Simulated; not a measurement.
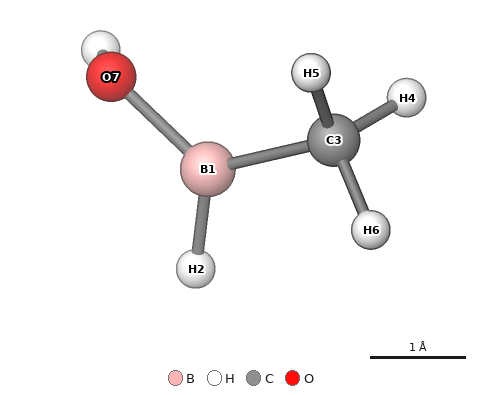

Starting structure of CH$_{5}$BO. Style: ball-and-stick. Shown at a tilt.

The run prepares the start of a later molecular dynamics calculation, from a guessed geometry.

The calculation used RKS B3LYP/def2-SVP.

Input
```yaml
crystal:
  periodic: [false, false, false]
  atoms:
    - { symbol: B, position_ang: [0.0, 0.0, 0.0] }
    - { symbol: H, position_ang: [0.0, 0.0, 1.19] }
    - { symbol: C, position_ang: [1.3856, 0.0, -0.8] }
    - { symbol: H, position_ang: [1.7152, -1.0462, -0.9702] }
    - { symbol: H, position_ang: [1.2491, 0.508, -1.7774] }
    - { symbol: H, position_ang: [2.1552, 0.5381, -0.2082] }
    - { symbol: O, position_ang: [-1.2211, 0.0, -0.705] }
    - { symbol: H, position_ang: [-1.7308, -0.8467, -0.4965] }
basis:
  gaussian: { orbitals: def2-SVP }
hamiltonian:
  xc: b3lyp
relax:
  f_tol: 0.02
  max_steps: 40
```

Run as
```bash
dft run input.yaml --threads 1 --pin off --max-ram 2048MiB --backend cpu --events-out ev --progress --plain --runs-dir out
```

### Predict the outcome.

Over 9 accepted moves (11 points after the start) the energy falls by 14.5 kcal/mol. The largest force component goes from 2.1 to 0.0017 eV/Å. The line search rejected the trial steps at points 4, 10 of the run, counted from 0. The forces were under the threshold at step 8 (counted from 0), but the run went on from there. H8 moves most after the best rigid fit: 0.66 Å. Largest moves by element: H 0.66 Å, B 0.23 Å, O 0.16 Å, C 0.02 Å. Some distances before and after: B1–O7 1.410 → 1.356 Å, O7–H8 1.010 → 0.965 Å, B1–C3 1.600 → 1.568 Å, B1–H2 1.190 → 1.217 Å. Bond angles that change, for instance: H4–C3–H6 109.4° → 105.4°, B1–C3–H5 109.5° → 113.5°, B1–O7–H8 109.5° → 113.3°. Among other motions, groups turn about B1–O7 by about 65°, B1–C3 by about 30°.

History of the run:

```json
{"step": "0", "E − E(0), kcal/mol": "0.00", "largest force component, eV/Å": "2.0595", "note": ""}
{"step": "1", "E − E(0), kcal/mol": "-5.78", "largest force component, eV/Å": "2.3625", "note": ""}
{"step": "2", "E − E(0), kcal/mol": "-9.23", "largest force component, eV/Å": "2.6259", "note": ""}
{"step": "3", "E − E(0), kcal/mol": "-12.43", "largest force component, eV/Å": "0.7585", "note": ""}
{"step": "4", "E − E(0), kcal/mol": "-12.33", "largest force component, eV/Å": "0.9230", "note": "rejected"}
{"step": "5", "E − E(0), kcal/mol": "-14.03", "largest force component, eV/Å": "0.3667", "note": ""}
{"step": "6", "E − E(0), kcal/mol": "-14.39", "largest force component, eV/Å": "0.0485", "note": ""}
{"step": "7", "E − E(0), kcal/mol": "-14.41", "largest force component, eV/Å": "0.0520", "note": ""}
{"step": "8", "E − E(0), kcal/mol": "-14.44", "largest force component, eV/Å": "0.0103", "note": ""}
{"step": "9", "E − E(0), kcal/mol": "-14.45", "largest force component, eV/Å": "0.0259", "note": ""}
{"step": "10", "E − E(0), kcal/mol": "-14.42", "largest force component, eV/Å": "0.1671", "note": "rejected"}
{"step": "11", "E − E(0), kcal/mol": "-14.45", "largest force component, eV/Å": "0.0017", "note": ""}
```

The structure at the end:

```xyz
8

B     0.0172   -0.2117   -0.0877
H    -0.0320   -0.4834    1.0979
C     1.3859    0.0174   -0.8167
H     2.0200   -0.8831   -0.7224
H     1.2789    0.2636   -1.8844
H     1.9509    0.8269   -0.3200
O    -1.1412   -0.1081   -0.7859
H    -1.9265   -0.2684   -0.2481
```

The end point in the same view:

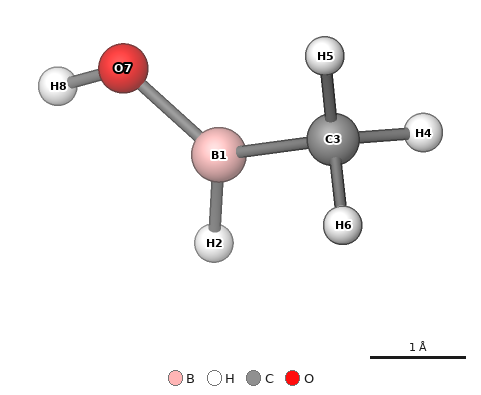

Timing: the B3LYP/def2-SVP relaxation behind this (8 atoms in its input) took 19 s on one thread of AMD EPYC 7R43 (Zen 3), with a peak memory of 0.15 GiB. The host was shared with other jobs. The program was a development build.
